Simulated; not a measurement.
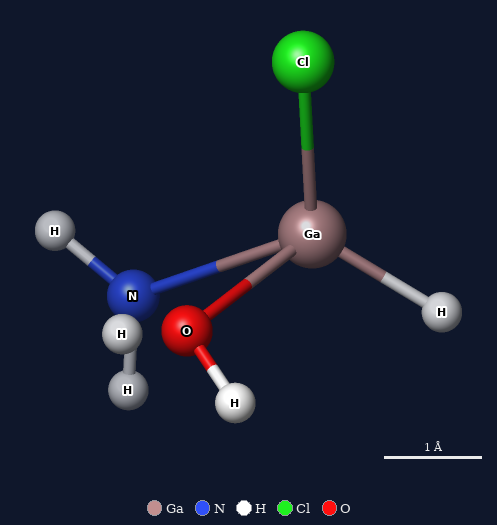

Figure 1. The starting structure (ball-and-stick view, seen at a tilt). Sticks mark near contacts. Bond lengths as drawn: Cl–Ga 2.24 Å, Ga–H 1.57 Å, Ga–N 2.28 Å, Ga–O 2.09 Å, H–N 1.06 Å and H–O 1.01 Å.

# Geometry relaxation, with input and output: GaNH₅ClO

System: GaNH₅ClO.
Method: RKS PBE0/def2-SVP.

The input holds or restrains some coordinates. It belongs to a series of runs on one base structure; here: pulled along the bonds that form and break, towards end A.

Input
```yaml
crystal:
  periodic: [false, false, false]
  atoms:
    - { symbol: Ga, position_ang: [0.0, 0.0, 0.0] }
    - { symbol: "N", position_ang: [0.0, 0.0, 2.28] }
    - { symbol: H, position_ang: [-0.877, -0.2713, 2.81] }
    - { symbol: H, position_ang: [0.877, 0.2713, 2.81] }
    - { symbol: Cl, position_ang: [1.9398, 0.0, -1.12] }
    - { symbol: H, position_ang: [-1.3596, 0.0, -0.785] }
    - { symbol: O, position_ang: [0.4396, -1.9341, 0.659] }
    - { symbol: H, position_ang: [-0.1933, -2.5903, 0.2244] }
    - { symbol: H, position_ang: [0.2823, -1.2421, 1.8185] }
basis:
  gaussian: { orbitals: def2-SVP }
hamiltonian:
  xc: pbe0
relax:
  f_tol: 0.15
  max_steps: 25
  restrain:
    - { distance: [0, 6], at: 2.99, k: 30.0 }
    - { distance: [8, 1], at: 2.26, k: 30.0 }
    - { distance: [0, 1], at: 1.93, k: 30.0 }
    - { distance: [8, 6], at: 1.01, k: 30.0 }
```

Hardware: 2 threads of Arm Neoverse V1, 24 GiB of memory available, shared host.

Launched with:
```bash
dft run input.yaml --threads 2 --pin off --max-ram 3072MiB --backend cpu --events-out ev --progress --plain --runs-dir out
```

The program's output
```
The last accepted step is kept in [file] (removed where the run ends without a failure and the disk answers)
Engine: dft, aarch64-unknown-linux-gnu
Functional definition: PBE0
  parameter a = 0.25
  parameter kappa = 0.804
  parameter beta = 0.06672455060314922
  exchange = (1 - a)*pbe_x(kappa = kappa, mu = beta*pi^2/3) + a*exact_x
  correlation = pbe_c(beta = beta)
1077 factors; integrals over basis functions are off by at most 2.8e-4 eV
mean field evaluation 1: about -68484.1239 eV, gradient 6.4e1 eV
mean field evaluation 2: about -68466.0366 eV, gradient 1.1e2 eV
mean field evaluation 4: about -68491.8108 eV, gradient 6.3e0 eV
mean field evaluation 8: about -68491.8993 eV, gradient 4.1e-1 eV
mean field evaluation 16: about -68491.8997 eV, gradient 8.7e-5 eV
mean field -68491.89969800 eV, -2517.0308884243 hartree, gradient 8.7e-5 eV, S^2 0.000000; 0 other end points of the search recorded, 0 dependent functions left out
the calculation of the forces begins
reference -68491.89972743 eV, -2517.0308895060 hartree; 34, 34 occupied and 69, 69 virtual orbitals, 1077 factors
relax step   1: F+E_penalty+E_count = -68491.89969800 eV  Δ(F+E_penalty+E_count) = +0.000e0 eV  max|allowed force component| = 2.641e0 eV/Å  E_restraint = 28.10865629 eV  max|allowed force component, restraints' pulls added| = 2.885e1 eV/Å  Δτ_max = 0.0000 Å  (27 SCF iters, accepted)
  distance Ga 0 - O 6 = 2.0900 Å
  distance H 8 - N 1 = 1.3548 Å
  distance Ga 0 - N 1 = 2.2800 Å
  distance H 8 - O 6 = 1.3594 Å
these checks for a lower state are left out or cut short: starts, cluster_reference, orbital_swaps, neighbouring_geometries, increment
1077 factors; integrals over basis functions are off by at most 5.2e-4 eV
mean field -68491.35525606 eV, -2517.0108805523 hartree, gradient 9.3e-6 eV, S^2 0.000000; 0 other end points of the search recorded, 0 dependent functions left out
[... from here on the field's lines of each further geometry are left out, up to the last ...]
relax step   2: F+E_penalty+E_count = -68491.35525606 eV  Δ(F+E_penalty+E_count) = +5.444e-1 eV  max|allowed force component| = 2.312e0 eV/Å  E_restraint = 12.50823775 eV  max|allowed force component, restraints' pulls added| = 2.099e1 eV/Å  Δτ_max = 0.1957 Å  (36 SCF iters, accepted)
relax step   3: F+E_penalty+E_count = -68491.53151550 eV  Δ(F+E_penalty+E_count) = -1.763e-1 eV  max|allowed force component| = 1.919e0 eV/Å  E_restraint = 3.88177661 eV  max|allowed force component, restraints' pulls added| = 1.038e1 eV/Å  Δτ_max = 0.1948 Å  (34 SCF iters, accepted)
relax step   4: F+E_penalty+E_count = -68492.13559935 eV  Δ(F+E_penalty+E_count) = -6.041e-1 eV  max|allowed force component| = 1.693e0 eV/Å  E_restraint = 0.21312880 eV  max|allowed force component, restraints' pulls added| = 4.617e0 eV/Å  Δτ_max = 0.1947 Å  (29 SCF iters, accepted)
relax step   5: F+E_penalty+E_count = -68492.67387798 eV  Δ(F+E_penalty+E_count) = -5.383e-1 eV  max|allowed force component| = 8.171e-1 eV/Å  E_restraint = 0.03486220 eV  max|allowed force component, restraints' pulls added| = 6.370e-1 eV/Å  Δτ_max = 0.1934 Å  (30 SCF iters, accepted)
relax step   6: F+E_penalty+E_count = -68492.78858868 eV  Δ(F+E_penalty+E_count) = -1.147e-1 eV  max|allowed force component| = 2.117e0 eV/Å  E_restraint = 0.03077504 eV  max|allowed force component, restraints' pulls added| = 2.020e0 eV/Å  Δτ_max = 0.1962 Å  (29 SCF iters, accepted)
relax step   7: F+E_penalty+E_count = -68492.95163660 eV  Δ(F+E_penalty+E_count) = -1.630e-1 eV  max|allowed force component| = 1.289e0 eV/Å  E_restraint = 0.03535380 eV  max|allowed force component, restraints' pulls added| = 6.427e-1 eV/Å  Δτ_max = 0.1994 Å  (30 SCF iters, accepted)
relax step   8: F+E_penalty+E_count = -68492.97270300 eV  Δ(F+E_penalty+E_count) = -2.107e-2 eV  max|allowed force component| = 1.619e0 eV/Å  E_restraint = 0.02775036 eV  max|allowed force component, restraints' pulls added| = 1.477e0 eV/Å  Δτ_max = 0.1943 Å  (29 SCF iters, accepted)
relax step   9: F+E_penalty+E_count = -68493.01404361 eV  Δ(F+E_penalty+E_count) = -4.134e-2 eV  max|allowed force component| = 1.315e0 eV/Å  E_restraint = 0.02760334 eV  max|allowed force component, restraints' pulls added| = 2.772e-1 eV/Å  Δτ_max = 0.1997 Å  (29 SCF iters, accepted)
relax step  10: F+E_penalty+E_count = -68493.00209601 eV  Δ(F+E_penalty+E_count) = +1.195e-2 eV  max|allowed force component| = 1.139e0 eV/Å  E_restraint = 0.02977956 eV  max|allowed force component, restraints' pulls added| = 2.864e-1 eV/Å  Δτ_max = 0.1507 Å  (30 SCF iters, rejected (line search))
the calculation of the forces begins
reference -68493.01774189 eV, -2517.0719757796 hartree; 34, 34 occupied and 69, 69 virtual orbitals, 1077 factors
relax step  11: F+E_penalty+E_count = -68493.01771294 eV  Δ(F+E_penalty+E_count) = -3.669e-3 eV  max|allowed force component| = 1.200e0 eV/Å  E_restraint = 0.02785011 eV  max|allowed force component, restraints' pulls added| = 1.100e-1 eV/Å  Δτ_max = 0.0593 Å  (29 SCF iters, accepted)
  distance Ga 0 - O 6 = 2.9765 Å
  distance H 8 - N 1 = 2.2556 Å
  distance Ga 0 - N 1 = 1.8960 Å
  distance H 8 - O 6 = 0.9876 Å
1077 factors; integrals over basis functions are off by at most 8.9e-4 eV
mean field evaluation 96: about -68493.0032 eV, gradient 1.2e0 eV
```

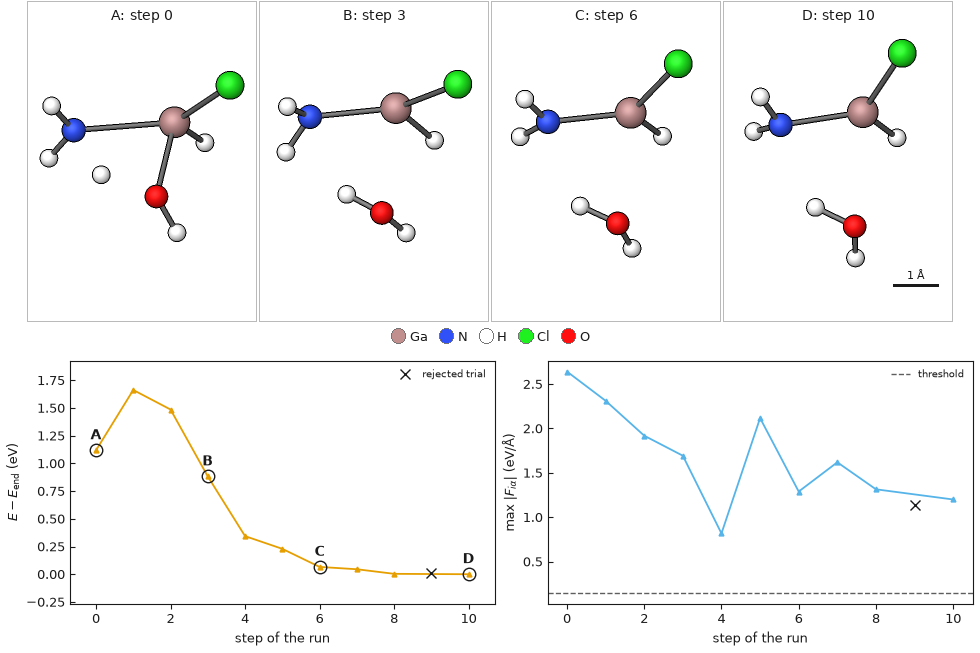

Figure 2. Frames of the restrained relaxation (ball-and-stick view, seen on its broad side) above the curves, on which the letters mark them (the first geometry is step 0 here and step 1 in the log).

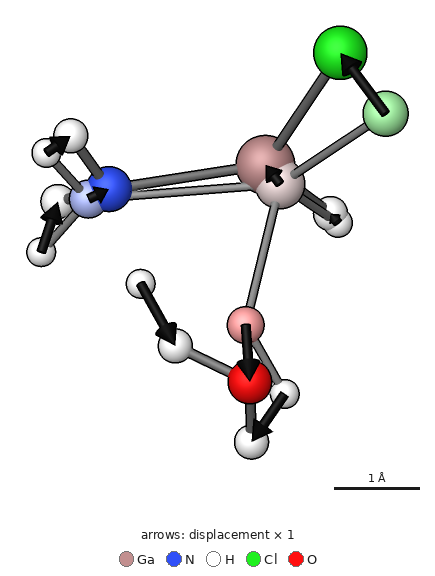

Figure 3. Start (faint) and end (solid) with the displacements as black arrows, at true length (ball-and-stick view, seen on its broad side). The two geometries are laid on each other by the best rigid fit. The energy falls by 1.118 eV in 10 geometry steps. The largest force component goes from 2.6 to 1.2 eV/Å. The line search rejected the trial step at point 9 (counted from 0) and went back. Cl5 moves most after the best rigid fit: 0.94 Å. By element the largest moves are Cl 0.94 Å, H 0.91 Å, O 0.71 Å, Ga 0.29 Å, N 0.27 Å. Among the contacts that change: Ga1–O7 2.090 → 2.976 Å, Ga1–N2 2.280 → 1.896 Å, O7–H9 1.359 → 0.988 Å, Ga1–Cl5 2.240 → 2.152 Å. New bonds form: O7–H9 (1.36 → 0.99 Å). Bonds break: Ga1–O7 (2.09 → 2.98 Å). Among the angles that change: H3–N2–H4 120.0° → 110.1°, N2–Ga1–Cl5 120.0° → 112.0°, N2–Ga1–H6 120.0° → 124.3°. (Atoms are counted from 1 in the order of the input.)

```
mean field -68493.01771294 eV, -2517.0719747158 hartree, gradient 6.0e-6 eV, S^2 0.000000; 1 other end points of the search recorded, 0 dependent functions left out
the calculation of the forces begins
reference -68493.01774189 eV, -2517.0719757796 hartree; 34, 34 occupied and 69, 69 virtual orbitals, 1077 factors
Total energy: -68493.01774189 eV, -2517.0719757796 hartree
Atom 0 at    -0.009975     0.250852     0.141265 Å, force     0.166753    -0.468007     1.199804 eV/Å
Atom 1 at     0.062202     0.080769     2.028272 Å, force    -0.086114    -0.065340    -1.141129 eV/Å
Atom 2 at    -0.780934     0.304846     2.548589 Å, force    -0.003614    -0.018972     0.050871 eV/Å
Atom 3 at     0.874707     0.476699     2.493368 Å, force    -0.009839     0.033582    -0.022420 eV/Å
Atom 4 at     1.884822     0.847995    -0.686745 Å, force    -0.028248    -0.009683    -0.052327 eV/Å
Atom 5 at    -1.298964     0.068439    -0.704431 Å, force     0.044193     0.020979     0.005643 eV/Å
Atom 6 at     0.427447    -2.640587     0.695953 Å, force    -0.070661     0.780393     0.506461 eV/Å
Atom 7 at    -0.437708    -3.063758     0.664583 Å, force    -0.016743    -0.012024     0.008346 eV/Å
Atom 8 at     0.387204    -2.091756     1.516047 Å, force     0.004273    -0.260929    -0.555248 eV/Å
Dipole moment:    -0.655477     0.034152     0.510208 e Å
```

Trajectory as extended XYZ (Å, eV, eV/Å), 11 frames, from step=1 to step=11
```
9
Properties=species:S:1:pos:R:3:forces:R:3 step=1 energy=-68491.89970
Ga    0.0000    0.0000    0.0000    1.2104  -2.5073   1.1326
N     0.0000    0.0000    2.2800    0.9143  -2.6413  -1.5834
H    -0.8770   -0.2713    2.8100    1.5532   1.1483  -0.3642
H     0.8770    0.2713    2.8100   -1.8820  -0.1679  -0.3290
Cl    1.9398    0.0000   -1.1200   -0.7529   0.8038   0.5344
H    -1.3596    0.0000   -0.7850    0.0861   0.4661   0.3170
O     0.4396   -1.9341    0.6590   -1.7713   0.3351  -0.6879
H    -0.1933   -2.5903    0.2244    1.1977   1.1789   1.2260
H     0.2823   -1.2421    1.8185   -0.5555   1.3843  -0.2455
9
Properties=species:S:1:pos:R:3:forces:R:3 step=2 energy=-68491.35526
Ga   -0.0203    0.1473    0.0491    1.3451  -2.2321   1.7512
N    -0.0286    0.1231    2.2311    0.5222  -1.6328  -0.8815
H    -0.8558   -0.2515    2.7981    1.5621   1.1887  -0.9877
H     0.8548    0.2739    2.8018   -1.7156  -0.0079  -0.8187
Cl    1.9244    0.0139   -1.1088   -1.0866   0.7507   0.7721
H    -1.3581    0.0093   -0.7794    0.1977   0.3899   0.3710
O     0.4705   -2.0780    0.7503   -0.4600   1.9779   0.6572
H    -0.1939   -2.5952    0.2323    0.3067   0.5571   1.4488
H     0.3157   -1.4093    1.7224   -0.6715  -0.9914  -2.3123
9
Properties=species:S:1:pos:R:3:forces:R:3 step=3 energy=-68491.53151
Ga   -0.0359    0.2753    0.1013    1.1345  -1.9188   1.7239
N    -0.0550    0.2451    2.1931    0.1668  -1.1010  -0.1310
H    -0.8346   -0.2353    2.7776    1.5908   1.3547  -1.5739
H     0.8342    0.2754    2.7856   -1.6039   0.1139  -1.2890
Cl    1.9061    0.0237   -1.0955   -1.2845   0.7776   0.9439
H    -1.3527    0.0137   -0.7728    0.3977   0.4546   0.5034
O     0.5046   -2.1875    0.8148    0.2051   0.8564   0.1673
H    -0.1962   -2.5924    0.2528    0.1936   0.7146   1.5615
H     0.3382   -1.5844    1.6399   -0.8001  -1.2520  -1.9063
9
Properties=species:S:1:pos:R:3:forces:R:3 step=4 energy=-68492.13560
Ga   -0.0451    0.3799    0.1921    0.7033  -1.6930   0.6966
N    -0.0704    0.3443    2.1407    0.2112  -0.5562  -0.6791
H    -0.7822   -0.1741    2.6914    0.1520   0.6897  -0.8694
H     0.7833    0.2872    2.7165   -0.2275   0.3098  -0.7064
Cl    1.8437    0.0720   -1.0405   -1.0690   0.7484   0.9478
H    -1.3231    0.0446   -0.7349    0.4214   0.5181   0.6158
O     0.5590   -2.3672    0.8665    0.1854  -0.8110  -1.2725
H    -0.2009   -2.5878    0.2878    0.4093   0.4648   1.0665
H     0.3446   -1.7655    1.5772   -0.7862   0.3294   0.2007
9
Properties=species:S:1:pos:R:3:forces:R:3 step=5 energy=-68492.67388
Ga   -0.0341    0.2720    0.1814    0.4956  -0.3973   0.8171
N    -0.0396    0.3373    2.0708   -0.2021  -0.5812  -0.7325
H    -0.8170   -0.0410    2.6296    0.2214   0.4321  -0.5146
H     0.7975    0.3150    2.6477    0.1087   0.1289  -0.2499
Cl    1.8401    0.2451   -0.9542   -0.5072   0.2864   0.4789
H    -1.3523    0.1499   -0.6476    0.0616   0.0620   0.1527
O     0.5658   -2.5531    0.9098   -0.3197   0.5839   0.0008
H    -0.1997   -2.6630    0.3187    0.2470   0.0970   0.5525
H     0.3479   -1.8287    1.5408   -0.1053  -0.6118  -0.5049
9
Properties=species:S:1:pos:R:3:forces:R:3 step=6 energy=-68492.78859
Ga   -0.0209    0.2876    0.1429    0.1082  -0.4707   1.3418
N    -0.0004    0.2812    2.0288   -0.7170  -0.4671  -0.6328
H    -0.8433    0.0759    2.5941    0.6698   0.3693  -0.5715
H     0.8285    0.2873    2.6153    0.0339   0.0941  -0.1693
Cl    1.8444    0.3996   -0.9009    0.0741   0.2198   0.0400
H    -1.3587    0.1787   -0.6378   -0.0146   0.0369   0.0352
O     0.6115   -2.5435    0.8537   -2.1170   0.6680   0.1142
H    -0.2536   -2.8158    0.4292    1.4588   0.3177   0.7601
H     0.3014   -1.9175    1.5716    0.5038  -0.7680  -0.9177
9
Properties=species:S:1:pos:R:3:forces:R:3 step=7 energy=-68492.95164
Ga   -0.0154    0.2427    0.1469    0.2481  -0.3096   1.2894
N     0.0348    0.1668    2.0299   -0.2909  -0.1726  -0.8015
H    -0.8165    0.1975    2.5968    0.3033   0.1068  -0.2782
H     0.8483    0.4354    2.5799   -0.0902  -0.0200  -0.1947
Cl    1.8617    0.5875   -0.8367    0.0014   0.0834   0.0433
H    -1.3357    0.1406   -0.6567   -0.0435  -0.0622   0.0052
O     0.5460   -2.6117    0.8087   -0.8058   0.7925   0.3855
H    -0.3144   -2.9002    0.4567    0.3885   0.0339   0.2531
H     0.3000   -2.0251    1.5714    0.2891  -0.4523  -0.7021
9
Properties=species:S:1:pos:R:3:forces:R:3 step=8 energy=-68492.97270
Ga    0.0023    0.2610    0.1605    0.1114  -0.5013   1.1218
N     0.0387    0.1091    2.0474   -0.0042   0.1602  -0.6338
H    -0.8178    0.2892    2.5812    0.2798  -0.0572  -0.2938
H     0.8370    0.4934    2.5625   -0.2312  -0.1580  -0.2662
Cl    1.8854    0.6823   -0.7924   -0.0564   0.0534   0.0773
H    -1.3137    0.1190   -0.6514    0.0127   0.0084  -0.0042
O     0.5039   -2.6185    0.7074   -1.6190   0.3586   0.5416
H    -0.3848   -3.0456    0.5646    1.3475   0.6368   0.2597
H     0.3576   -2.0562    1.5172    0.1594  -0.5008  -0.8025
9
Properties=species:S:1:pos:R:3:forces:R:3 step=9 energy=-68493.01404
Ga    0.0022    0.2566    0.1578    0.1865  -0.5138   1.0830
N     0.0667    0.0702    2.0438   -0.0777  -0.1119  -1.3145
H    -0.7897    0.3175    2.5269   -0.0324   0.0131   0.1869
H     0.8752    0.4574    2.5196    0.0069   0.0919   0.0370
Cl    1.8612    0.8722   -0.7355    0.0149  -0.0047   0.0102
H    -1.2690    0.0646   -0.7105   -0.0218   0.0217   0.0471
O     0.4233   -2.6381    0.7019   -0.0511   0.7858   0.5614
H    -0.4406   -3.0624    0.6600   -0.0284  -0.0140   0.0045
H     0.3796   -2.1045    1.5328    0.0031  -0.2681  -0.6155
9
Properties=species:S:1:pos:R:3:forces:R:3 step=10 energy=-68493.00210 accepted=F
Ga    0.0196    0.2485    0.1495   -0.1462  -0.4037   1.1386
N     0.0243    0.0858    2.0366    0.3056   0.0231  -1.0166
H    -0.8134    0.2584    2.5866   -0.0458   0.0160  -0.1872
H     0.8199    0.5211    2.4968    0.0256  -0.0851   0.0738
Cl    1.9040    0.7320   -0.7708   -0.0673  -0.0077   0.0991
H    -1.3099    0.1674   -0.6463    0.0302  -0.0552  -0.0964
O     0.4712   -2.6422    0.7047   -0.1562   0.8015   0.4477
H    -0.3943   -3.0606    0.6304    0.0077  -0.0086   0.0190
H     0.3874   -2.0769    1.5093    0.0465  -0.2802  -0.4780
9
Properties=species:S:1:pos:R:3:forces:R:3 step=11 energy=-68493.01771
Ga   -0.0100    0.2509    0.1413    0.1668  -0.4680   1.1998
N     0.0622    0.0808    2.0283   -0.0861  -0.0653  -1.1411
H    -0.7809    0.3048    2.5486   -0.0036  -0.0190   0.0509
H     0.8747    0.4767    2.4934   -0.0098   0.0336  -0.0224
Cl    1.8848    0.8480   -0.6867   -0.0282  -0.0097  -0.0523
H    -1.2990    0.0684   -0.7044    0.0442   0.0210   0.0056
O     0.4274   -2.6406    0.6960   -0.0707   0.7804   0.5065
H    -0.4377   -3.0638    0.6646   -0.0167  -0.0120   0.0083
H     0.3872   -2.0918    1.5160    0.0043  -0.2609  -0.5552
```

Results in brief

- outcome: converged under the restraints of the input
- total energy: −68493.0177 eV
- mean-field energy: −68493.0177 eV
- largest force (length of the vector) at the end, held atoms and coordinates included: 1.299 eV/Å
- wall time: 41 s (CPU time 79 s)
- peak memory: 0.24 GiB
